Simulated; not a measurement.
# The 2H-MoTe2 monolayer between two gates

Wanted: Fermi level and gate voltage of the 2H-MoTe2 monolayer as it is charged.

Calculated with an electronic-structure code; plane-wave DFT, PBE-D3(BJ), built-in PAW.

### Step 1. The structure

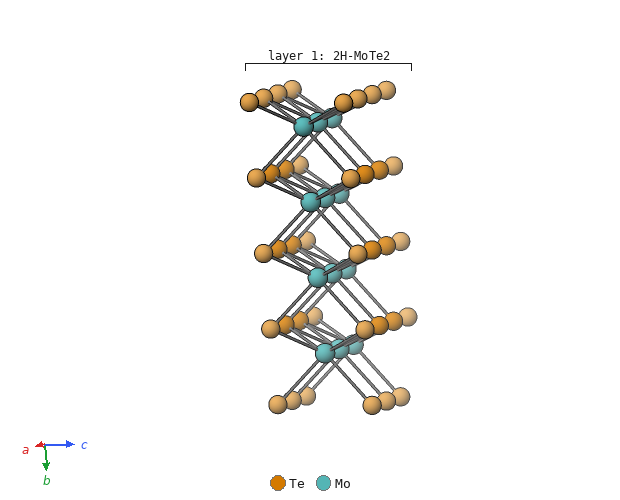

Start, viewed from the side, with the c axis across the page; tellurium orange, molybdenum teal. 2×3×1 cells are drawn. Some periodic images of atoms are drawn too.

The cell holds 3 atoms: 2 Te and 1 Mo. Cell: a = 3.550 Å, b = 3.550 Å, c = 38.574 Å, α = 90.0°, β = 90.0°, γ = 120.0°. Vacuum lies along c.

### Step 2. Relaxing the slab

The starting cell is a guess, so the in-plane lattice and the atoms are relaxed first, with the slab cut off from its images along the normal.

The input, input.yaml:

```yaml
crystal:
  lattice:
    - [3.55, 0.0, 0.0]
    - [-1.775, 3.0743901834, 0.0]
    - [0.0, 0.0, 38.5741026309]
  atoms:
    - { symbol: Te, position: [0.3333333333, 0.6666666667, 0.4510798389] }
    - { symbol: Mo, position: [0.0, 0.0, 0.5] }
    - { symbol: Te, position: [0.3333333333, 0.6666666667, 0.5489201611] }
  periodic: [true, true, false]
kpoints:
  mp_grid: { grid: [12, 12, 1] }
hamiltonian:
  xc: pbe
  dispersion: d3bj
scf:
  occupations: { method: fermi_dirac, width: 0.05 }
  convergence: { dr2_threshold: 1.0e-09 }
relax:
  f_tol: 0.004
  max_steps: 90
  cell: {}
output:
  write_potential: true
  write_density: true
  volumetric_format: npy
```

The run is started by

```sh
dft run input.yaml --threads 8 --pin off --max-ram 16384MiB --backend cpu --events-out ev --progress --plain --runs-dir out
```

Numbers of over 12 decimals in the logs are rounded to 6 here.

Output:

```text
Warning: relax.cell: scf.convergence.dr2_threshold = 1e-9 eV is looser than the 1.58122847141e-10 eV advised for a relaxation that steers and ends on the stress (1e-10 eV for each atom of the cell: 3, times the square of relax.cell.stress_2d_tol = 0.05 N/m over 13.8 Å (the atoms' height at the walk's start and 5 Å past either face), 3.630e-2 GPa, over a crystal's default 0.05). What an SCF threshold leaves in a stress goes as its square root, and in the free energy as the threshold itself, and one threshold admits the most on a small cell: [figures from the program's tests cut] Set scf.convergence.dr2_threshold to 1.58122847141e-10 eV or tighter. [rest of the remark cut]
Engine: dft, aarch64-unknown-linux-gnu
Pseudopotentials: kind: paw
Pseudopotential: Te, paw, valence charge 16, recommended cutoff 420 eV (normal), Te.paw
Pseudopotential: Mo, paw, valence charge 14, recommended cutoff 420 eV (normal), Mo.paw
Functional definition: PBE
  parameter kappa = 0.804
  parameter beta = 0.066725
  exchange = pbe_x(kappa = kappa, mu = beta*pi^2/3)
  correlation = pbe_c(beta = beta)
Crystal: 3 atoms, lattice volume = 421.001 Å³
Basis set: ecut = 420 eV, 8151 PW (Γ), exchange–correlation on 48×48×540 points (8 copies of the dense FFT grid, shifted against one another)
Bands: 28, of which v1, the nominal top of the filled ones, is band 23 counted from 1 (22 counted from 0)
Symmetry: 12 space group operations
Space group: P-6m2 (ITA 187), of the structure as read, at distance tolerance 7.5e-5 Å
k-points: 19 of 144 (time reversal used)
Non-local potential: Te, projectors of the file, l = 0: 2, l = 1: 2, l = 2: 2, l = 3: 2
Non-local potential: Mo, projectors of the file, l = 0: 3, l = 1: 2, l = 2: 2, l = 3: 1
PAW form: soft (Blöchl's): semilocal exchange-correlation on the pseudo side does not see the compensation charge
PAW one-centre angular grid: Te, 590 points (default); XC on 64 Gauss nodes
PAW one-centre angular grid: Mo, 590 points (default); XC on 64 Gauss nodes
Initial density: superposition of atomic densities (neutral atoms: chi_scale 0, normalization atom), corrected by the library's trained network
Initial wavefunctions: pseudopotential atomic-orbital guess
Functional: x = pbe(κ = 0.804, μ = 0.219515), c = pbe(β = 0.066725)
SCF iter   1: F=—  HF=-18917.801173 eV  |F-HF|=—  |Δ(HF+E_count)|=         —  Δρ=2.08e-3  dr2=8.99e-3  ethr=1.77e-3  ⟨swp⟩=16.7  Hψ=3997  notcnv=0
preconditioner: auto → Resta (q_TF=auto, 1.886 Å⁻¹)  ε∞=2.2  [insulator: Δε(μ)=1.089 eV  Ē_g=6.966 eV  σ=0.050 eV  W_gap=1.00  n_scr=22 (ndim 8)  ℏωp=7.7 eV  f_vac=0.791  D(μ)=0.00/eV (n_scr^D=0)  ε∞_Penn≈2.2  vacuum switching on, ρ_ref=3.5e-3 e/Å³]
SCF iter   2: F=—  HF=-18917.805296 eV  |F-HF|=—  |Δ(HF+E_count)|=   4.12e-3  Δρ=1.30e-3  dr2=1.07e-2  ethr=1.95e-5  ⟨swp⟩=3.7  Hψ=1407  notcnv=0  defer=3
SCF iter   3: F=—  HF=-18917.807041 eV  |F-HF|=—  |Δ(HF+E_count)|=   1.74e-3  Δρ=1.12e-3  dr2=1.35e-2  ethr=1.95e-5  ⟨swp⟩=3.1  Hψ=832  notcnv=0  defer=3
SCF iter   4: F=—  HF=-18917.806326 eV  |F-HF|=—  |Δ(HF+E_count)|=   7.15e-4  Δρ=4.51e-4  dr2=3.37e-4  ethr=1.95e-5  ⟨swp⟩=2.5  Hψ=681  notcnv=0  defer=3
SCF iter   5: F=—  HF=-18917.806864 eV  |F-HF|=—  |Δ(HF+E_count)|=   5.38e-4  Δρ=4.93e-5  dr2=1.48e-5  ethr=7.32e-7  ⟨swp⟩=3.2  Hψ=984  notcnv=0  defer=3
SCF iter   6: F=—  HF=-18917.806866 eV  |F-HF|=—  |Δ(HF+E_count)|=   1.73e-6  Δρ=2.23e-5  dr2=1.79e-6  ethr=3.22e-8  ⟨swp⟩=2.6  Hψ=877  notcnv=0  defer=3
SCF iter   7: F=—  HF=-18917.806888 eV  |F-HF|=—  |Δ(HF+E_count)|=   2.24e-5  Δρ=6.29e-6  dr2=2.22e-7  ethr=3.89e-9  ⟨swp⟩=2.9  Hψ=1111  notcnv=0  defer=3
SCF iter   8: F=—  HF=-18917.806888 eV  |F-HF|=—  |Δ(HF+E_count)|=   1.46e-8  Δρ=2.78e-6  dr2=4.69e-8  ethr=4.82e-10  ⟨swp⟩=3.3  Hψ=1154  notcnv=0  defer=3
SCF iter   9: F=—  HF=-18917.806888 eV  |F-HF|=—  |Δ(HF+E_count)|=   1.57e-9  Δρ=7.79e-7  dr2=2.41e-9  ethr=1.02e-10  ⟨swp⟩=3.6  Hψ=957  notcnv=0  defer=3
SCF iter  10: F=-18917.806888 eV  HF=-18917.806888 eV  |F-HF|=5.97e-10  |Δ(HF+E_count)|=   1.20e-9  Δρ=1.62e-7  dr2=9.19e-11  ethr=2.17e-12  ⟨swp⟩=12.7  Hψ=3885  notcnv=0
SCF 1 converged in 10 iterations: F = -18917.806888 eV  dr2 = 9.19e-11
  greatest PAW one-centre occupation: 0.998 electrons in one spin orbital (limit 2), on the Mo atom at site 1 (counted from 0), in its partial waves of l = 0
relax step   1: F+E_penalty+E_count = -18917.80688792 eV  Δ(F+E_penalty+E_count) = +0.000e0 eV  max|allowed force component| = 1.057e0 eV/Å  Δτ_max = 0.0000 Å  P = -3.338 N/m  Ω = 421.001 Å³  fix = [c, alpha, beta]  reactions: c -0.000 N/m  (10 SCF iters, accepted)
Crystal: 3 atoms, lattice volume = 415.716 Å³
Basis set: ecut = 420 eV, 8091 PW (Γ), exchange–correlation on 48×48×540 points (8 copies of the dense FFT grid, shifted against one another)
Initial density: handed on by an earlier stage of this run
Initial wavefunctions: those handed on with the density
iter 1 solved again at ethr=6.39e-4 eV; its pass at ethr=3.10e-3 eV (dr2=2.94e-1 eV) is discarded
SCF iter   1: F=—  HF=-18917.746557 eV  |F-HF|=—  |Δ(HF+E_count)|=         —  Δρ=6.44e-3  dr2=2.99e-1  ethr=6.39e-4  ⟨swp⟩=2.0  Hψ=4139  notcnv=0
preconditioner: auto → Resta (q_TF=auto, 1.890 Å⁻¹)  ε∞=2.1  [insulator: Δε(μ)=0.917 eV  Ē_g=7.505 eV  σ=0.050 eV  W_gap=1.00  n_scr=22 (ndim 8)  ℏωp=7.7 eV  f_vac=0.801  D(μ)=0.00/eV (n_scr^D=0)  ε∞_Penn≈2.1  vacuum switching on, ρ_ref=4.1e-3 e/Å³]
SCF iter   2: F=—  HF=-18917.771483 eV  |F-HF|=—  |Δ(HF+E_count)|=   2.49e-2  Δρ=6.59e-3  dr2=5.53e-1  ethr=6.39e-4  ⟨swp⟩=4.1  Hψ=995  notcnv=0
SCF iter   3: F=—  HF=-18917.705234 eV  |F-HF|=—  |Δ(HF+E_count)|=   6.62e-2  Δρ=2.04e-3  dr2=1.09e-2  ethr=6.39e-4  ⟨swp⟩=3.6  Hψ=1038  notcnv=0  defer=4
SCF iter   4: F=—  HF=-18917.702280 eV  |F-HF|=—  |Δ(HF+E_count)|=   2.95e-3  Δρ=4.99e-4  dr2=7.64e-4  ethr=2.36e-5  ⟨swp⟩=3.4  Hψ=981  notcnv=0  defer=5
SCF iter   5: F=—  HF=-18917.702284 eV  |F-HF|=—  |Δ(HF+E_count)|=   3.92e-6  Δρ=1.25e-4  dr2=1.05e-4  ethr=1.66e-6  ⟨swp⟩=3.6  Hψ=1076  notcnv=0  defer=5
SCF iter   6: F=—  HF=-18917.702277 eV  |F-HF|=—  |Δ(HF+E_count)|=   6.82e-6  Δρ=2.72e-5  dr2=2.80e-6  ethr=2.28e-7  ⟨swp⟩=3.1  Hψ=864  notcnv=0  defer=5
SCF iter   7: F=—  HF=-18917.702298 eV  |F-HF|=—  |Δ(HF+E_count)|=   2.10e-5  Δρ=5.41e-6  dr2=2.23e-7  ethr=6.08e-9  ⟨swp⟩=3.5  Hψ=1152  notcnv=0  defer=5
SCF iter   8: F=—  HF=-18917.702298 eV  |F-HF|=—  |Δ(HF+E_count)|=   1.08e-7  Δρ=1.24e-6  dr2=8.44e-9  ethr=4.85e-10  ⟨swp⟩=3.2  Hψ=920  notcnv=0  defer=5
[...]
iter 1 solved again at ethr=2.71e-4 eV; its pass at ethr=3.10e-3 eV (dr2=1.25e-1 eV) is discarded
SCF iter   1: F=—  HF=-18917.931799 eV  |F-HF|=—  |Δ(HF+E_count)|=         —  Δρ=4.41e-3  dr2=1.20e-1  ethr=2.71e-4  ⟨swp⟩=2.5  Hψ=4097  notcnv=0
preconditioner: auto → Resta (q_TF=auto, 1.894 Å⁻¹)  ε∞=2.1  [insulator: Δε(μ)=1.234 eV  Ē_g=7.285 eV  σ=0.050 eV  W_gap=1.00  n_scr=22 (ndim 8)  ℏωp=7.8 eV  f_vac=0.791  D(μ)=0.00/eV (n_scr^D=0)  ε∞_Penn≈2.1  vacuum switching on, ρ_ref=3.8e-3 e/Å³]
SCF iter   2: F=—  HF=-18917.940888 eV  |F-HF|=—  |Δ(HF+E_count)|=   9.09e-3  Δρ=4.42e-3  dr2=2.64e-1  ethr=2.62e-4  ⟨swp⟩=4.1  Hψ=1012  notcnv=0
SCF iter   3: F=—  HF=-18917.913802 eV  |F-HF|=—  |Δ(HF+E_count)|=   2.71e-2  Δρ=1.61e-3  dr2=9.74e-3  ethr=2.62e-4  ⟨swp⟩=3.7  Hψ=1011  notcnv=0  defer=2
SCF iter   4: F=—  HF=-18917.912581 eV  |F-HF|=—  |Δ(HF+E_count)|=   1.22e-3  Δρ=5.27e-4  dr2=5.76e-4  ethr=2.12e-5  ⟨swp⟩=3.1  Hψ=852  notcnv=0  defer=2
SCF iter   5: F=—  HF=-18917.912591 eV  |F-HF|=—  |Δ(HF+E_count)|=   9.21e-6  Δρ=1.45e-4  dr2=1.53e-4  ethr=1.25e-6  ⟨swp⟩=3.5  Hψ=1064  notcnv=0  defer=2
SCF iter   6: F=—  HF=-18917.912570 eV  |F-HF|=—  |Δ(HF+E_count)|=   2.01e-5  Δρ=3.13e-5  dr2=4.55e-6  ethr=3.33e-7  ⟨swp⟩=2.9  Hψ=681  notcnv=0  defer=2
SCF iter   7: F=—  HF=-18917.912597 eV  |F-HF|=—  |Δ(HF+E_count)|=   2.64e-5  Δρ=1.11e-5  dr2=6.04e-7  ethr=9.89e-9  ⟨swp⟩=3.6  Hψ=1223  notcnv=0  defer=2
SCF iter   8: F=—  HF=-18917.912597 eV  |F-HF|=—  |Δ(HF+E_count)|=   7.97e-8  Δρ=3.08e-6  dr2=7.26e-8  ethr=1.31e-9  ⟨swp⟩=3.7  Hψ=1149  notcnv=0  defer=2
SCF iter   9: F=-18917.912597 eV  HF=-18917.912597 eV  |F-HF|=1.46e-9  |Δ(HF+E_count)|=   1.12e-9  Δρ=3.64e-7  dr2=3.10e-10  ethr=2.17e-12  ⟨swp⟩=12.3  Hψ=4890  notcnv=0
SCF 3 converged in 9 iterations: F = -18917.912597 eV  dr2 = 3.10e-10
relax step   3: F+E_penalty+E_count = -18917.91259681 eV  Δ(F+E_penalty+E_count) = -1.057e-1 eV  max|allowed force component| = 1.817e-1 eV/Å  Δτ_max = 0.0586 Å  P = -0.522 N/m  Ω = 411.416 Å³  energy of the carried Pulay correction = +3.189e-4 eV  fix = [c, alpha, beta]  reactions: c -0.000 N/m  (9 SCF iters, accepted)
[...]
relax step   4: F+E_penalty+E_count = -18917.91522793 eV  Δ(F+E_penalty+E_count) = -2.631e-3 eV  max|allowed force component| = 2.447e-2 eV/Å  Δτ_max = 0.0130 Å  P = +0.078 N/m  Ω = 409.977 Å³  energy of the carried Pulay correction = +3.674e-4 eV  fix = [c, alpha, beta]  reactions: c +0.000 N/m  (7 SCF iters, accepted)
[...]
relax step   5: F+E_penalty+E_count = -18917.91527033 eV  Δ(F+E_penalty+E_count) = -4.240e-5 eV  max|allowed force component| = 1.328e-3 eV/Å  Δτ_max = 0.0016 Å  P = +0.003 N/m  Ω = 410.151 Å³  energy of the carried Pulay correction = +3.615e-4 eV  fix = [c, alpha, beta]  reactions: c +0.000 N/m  (6 SCF iters, accepted)
Initial wavefunctions: pseudopotential atomic-orbital guess (no wavefunctions were taken with the density)
iter 1 solved again at ethr=1.67e-7 eV; its pass at ethr=3.10e-3 eV (dr2=7.69e-5 eV) is discarded
SCF iter   1: F=—  HF=-18917.914863 eV  |F-HF|=—  |Δ(HF+E_count)|=         —  Δρ=1.48e-5  dr2=1.27e-7  ethr=1.67e-7  ⟨swp⟩=6.7  Hψ=6448  notcnv=0
preconditioner: auto → Resta (q_TF=auto, 1.895 Å⁻¹)  ε∞=2.1  [insulator: Δε(μ)=1.189 eV  Ē_g=7.279 eV  σ=0.050 eV  W_gap=1.00  n_scr=22 (ndim 8)  ℏωp=7.8 eV  f_vac=0.793  D(μ)=0.00/eV (n_scr^D=0)  ε∞_Penn≈2.1  vacuum switching on, ρ_ref=3.8e-3 e/Å³]
SCF iter   2: F=—  HF=-18917.914891 eV  |F-HF|=—  |Δ(HF+E_count)|=   2.87e-5  Δρ=7.32e-6  dr2=2.99e-8  ethr=2.77e-10  ⟨swp⟩=4.1  Hψ=1343  notcnv=0
SCF iter   3: F=—  HF=-18917.914891 eV  |F-HF|=—  |Δ(HF+E_count)|=   5.04e-8  Δρ=1.42e-6  dr2=9.94e-9  ethr=6.51e-11  ⟨swp⟩=2.8  Hψ=1056  notcnv=0
SCF iter   4: F=—  HF=-18917.914891 eV  |F-HF|=—  |Δ(HF+E_count)|=   3.23e-9  Δρ=1.45e-6  dr2=2.67e-8  ethr=2.16e-11  ⟨swp⟩=3.7  Hψ=1136  notcnv=0  recentre
SCF iter   5: F=-18917.914891 eV  HF=-18917.914891 eV  |F-HF|=1.75e-10  |Δ(HF+E_count)|=   2.54e-9  Δρ=3.18e-7  dr2=3.79e-10  ethr=2.17e-12  ⟨swp⟩=16.3  Hψ=4973  notcnv=0
SCF 6 converged in 5 iterations: F = -18917.914891 eV  dr2 = 3.79e-10
relax step   6: F+E_penalty+E_count = -18917.91489130 eV  Δ(F+E_penalty+E_count) = +3.790e-4 eV  max|allowed force component| = 1.265e-3 eV/Å  Δτ_max = 0.0000 Å  P = +0.004 N/m  Ω = 410.151 Å³  fix = [c, alpha, beta]  reactions: c +0.000 N/m  stress off target by 4.42e-3 N/m on what of the cell is left free  SCF on the basis re-selected at this cell (its energy is not comparable with the rows above)  (5 SCF iters)
basis re-selected at this cell: Δ(F+E_penalty+E_count) = +3.790e-4 eV, ΔP = +0.001 N/m vs the last step (what re-selecting the basis moved, of the pressure what is left beyond the Pulay correction that the steps carried, after the strain that the cell walked since its last selection, with what the two solves' SCF thresholds leave and, on support functions, any second-order correction that the steps lacked; it is no m [...]
WARN: The output density's exchange-correlation potential varies sharply where the density is thin. Do not read a vacuum level from v_tot or v_xc, or from such a field of the output density. On a cell that repeats whose density bears no net charge and no dipole along the vacuum's axis use v_es (v_loc + v_h of the components); under efield.dipole_correction with no amplitude use v_es + v_field, which holds any externa [...]
SCF converged after 5 iterations
Free energy (F): -18917.914891 eV
Harris-Foulkes:  -18917.914891 eV  (|F-HF|=1.75e-10)
Internal energy: -18917.914891 eV  (E = F + TS)
E sigma→0 (E₀):  -18917.914891 eV
Entropy (-TS):   -0.000001 eV (-0.000 meV/atom)
Fermi energy:    -4.247665 eV
--- Per-component energies (eV) ---
  E_band       = -1359.849053
  E_kinetic    = 804.281358
  E_local      = -143680.437144  (includes V_loc(G=0)·N_el)
  E_nonlocal   = -476.340024
  E_hartree    = 71667.997299
  E_xc         = -432.639015
  E_vxc        = -438.086816  (∫ρ·V_xc dr)
  E_paw        = -12526.997029  (= ΣΔE_a)
  E_vpaw       = -905.258192  (= ΣTr[D̂ρ^β])
  E_aug_tail   = -0.000305  (compensation charges beyond the density's cutoff)
  E_ewald      = 65727.421564
  E_disp       = -1.201596  (pairwise vdW)
  E_smearing   = -0.000001  (= −TS)
  E_closure    = -0.000000  (closes the sum)
  Σ components = -18917.914891   (vs F -18917.914891, Δ=0.00e0)
--- Forces (eV/Å), atoms counted from 1 ---
  atom   1  Te     0.00000000    -0.00000000     0.00126530
  atom   2  Mo     0.00000000     0.00000000     0.00000000
  atom   3  Te     0.00000000    -0.00000000    -0.00126530
  max |Σ_I F_I| component: 1.39e-17 eV/Å
--- 2D stress c σ (N/m, compression-positive) ---
        0.004420       0.000000      -0.000000
        0.000000       0.004420      -0.000000
       -0.000000      -0.000000       0.000000
  P = ½ c Tr σ = 0.0044 N/m
--- Band table (eV; the first three rows and the last of 19) ---
  k-point 0: bands = [... 19 lower, -6.4216, -5.6448, -5.6448, -5.4067, -1.6286, -1.6286, -1.3552, -1.3552, ... 1 higher]
  k-point 1: bands = [... 19 lower, -6.3395, -5.7749, -5.5873, -5.4067, -2.0436, -1.9439, -1.5712, -1.5510, ... 1 higher]
  k-point 2: bands = [... 19 lower, -6.1073, -6.0949, -5.6723, -5.4642, -2.8434, -2.5859, -2.0660, -1.3848, ... 1 higher]
  k-point 18: bands = [... 19 lower, -7.8619, -7.7546, -6.6291, -4.8254, -3.6360, -3.0128, -2.2227, -0.6661, ... 1 higher]
  the weakly bound empty levels are not read free of the cell's end (no_gap_told)
--- Relaxed structure (5 steps of the walk, 4 accepted, 1 SCFs on fresh bases) ---
  F+E_penalty+E_count = -18917.91489130 eV   max|allowed force component| = 1.265e-3 eV/Å   (the final SCF, on the basis selected at the relaxed cell)
  cell:  # Å, volume = 410.1512 Å³
    - [3.503957, 0.0, 0]
    - [-1.751979, 3.034516, 0]
    - [0, 0, 38.5741026309]
  atoms:
    - { symbol: Te, position: [0.333333, 0.666667, 0.452895] }
    - { symbol: Mo, position: [0, -2.8783559898885975e-17, 0.500000] }
    - { symbol: Te, position: [0.333333, 0.666667, 0.547105] }
```

It took 33 s on 8 threads of Arm Neoverse N1, shared host; peak memory 0.99 GiB.

Relaxation path:

```csv
step,energy less that of the first step (eV),largest force component (eV/Å),volume (Å³)
1,0.0000,1.0569,421.00
2,0.1046,1.8834,415.72
3,-0.1057,0.1817,411.42
4,-0.1083,0.0245,409.98
5,-0.1084,0.0013,410.15
6*,-0.1080,0.0013,410.15
```

Relaxation steps marked * repeat the geometry before them on a plane-wave basis chosen anew for their cell, so energy and pressure can jump there. Relaxation step 2 was tried and not accepted.

The run keeps the 12 symmetry operations that it works with, so distortions that break them were not tested.

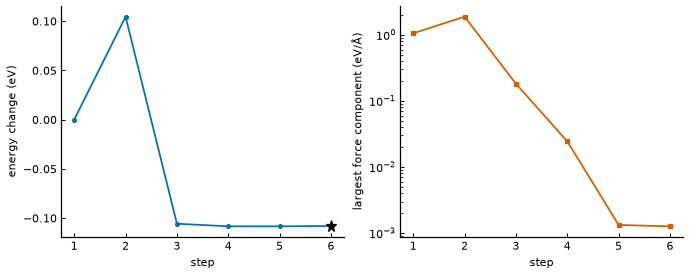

Energy and largest force along the relaxation. Stars mark steps on a basis chosen anew.

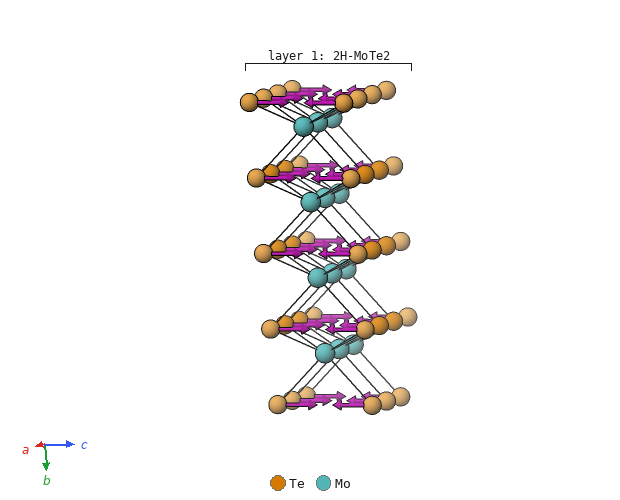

Displacements in the relaxation, exaggerated, measured against the changing cell; the longest in the cell stands for 0.07 Å. 2×3×1 cells are drawn. Some periodic images of atoms are drawn too.

```csv
cell as run,before,after,change
a (Å),3.550,3.504,-1.3 %
b (Å),3.550,3.504,-1.3 %
```

The atoms that moved most (Å, along periodic axes as changes of fractional coordinates times the final cell, across vacuum about the mean position):

```csv
atom,dx,dy,dz,length
Te1,0.000,0.000,0.070,0.070
Te3,0.000,0.000,-0.070,0.070
```

Final coordinates:

```cif
data_structure
_symmetry_space_group_name_H-M 'P 1'
_symmetry_Int_Tables_number 1
_cell_length_a 3.5040
_cell_length_b 3.5040
_cell_length_c 38.5741
_cell_angle_alpha 90.000
_cell_angle_beta 90.000
_cell_angle_gamma 120.000
_cell_volume 410.15
loop_
_atom_site_label
_atom_site_type_symbol
_atom_site_fract_x
_atom_site_fract_y
_atom_site_fract_z
_atom_site_occupancy
Te1 Te 0.33333 0.66667 0.45289 1
Mo2 Mo 0.00000 0.00000 0.50000 1
Te3 Te 0.33333 0.66667 0.54711 1
```

The lattice constant a goes from 3.550 to 3.504 Å.

(Continued in part 2 of 3.)

[Logs are printed without paths, hosts, clocks, repeated set-up lines and the standing remarks that a program may print on its own settings, such as how far it seeks lower states.]

[Hosts, paths, dates, database ids (printed as entryN), source tags and the programs' standing remarks are cut or masked in the printed files.]

[Maps of the electrostatic potential energy from the program leave out the sawtooth potential of an applied field or a dipole correction, so their vacuum need not be flat; planar profiles and work functions include it.]
